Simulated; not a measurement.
# Ru/BeO/Re, plane by plane

A film of BeO between Ru and Re, with empty space beyond the electrodes. The picture shows the structure after relaxing the atoms with PBE.

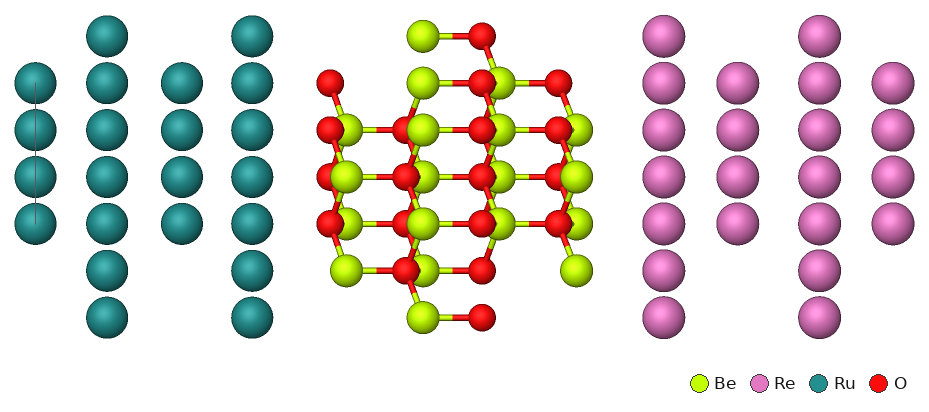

BeO has the zinc-blende structure here. Left to right the picture shows four planes of Ru, eight planes that each hold Be or O, and four planes of Re. From its first to its last plane the BeO film measures 7.14 Å. Next to it the electrodes' nearest planes stand 2.26 Å away on the left and 2.53 Å on the right. To share one net in the plane, the materials are stretched (+) or compressed (−) along the interface: BeO by +0.7 % and Re by −1.8 %.

| plane | atoms | distance to the next (Å) |
| --- | --- | --- |
| 1 | 1 Ru | 2.08 |
| 2 | 1 Ru | 2.17 |
| 3 | 1 Ru | 2.04 |
| 4 | 1 Ru | 2.26 |
| 5 | 1 O | 0.47 |
| 6 | 1 Be | 1.72 |
| 7 | 1 O | 0.50 |
| 8 | 1 Be | 1.71 |
| 9 | 1 O | 0.50 |
| 10 | 1 Be | 1.72 |
| 11 | 1 O | 0.53 |
| 12 | 1 Be | 2.53 |
| 13 | 1 Re | 2.15 |
| 14 | 1 Re | 2.37 |
| 15 | 1 Re | 2.13 |
| 16 | 1 Re |  |

Run time: 1.9 min on 4 threads of Arm Neoverse V1, shared host (relaxation of atoms, PBE, BeReRuO, 16 atoms, k-mesh 12×12×1, cutoff 420 eV).
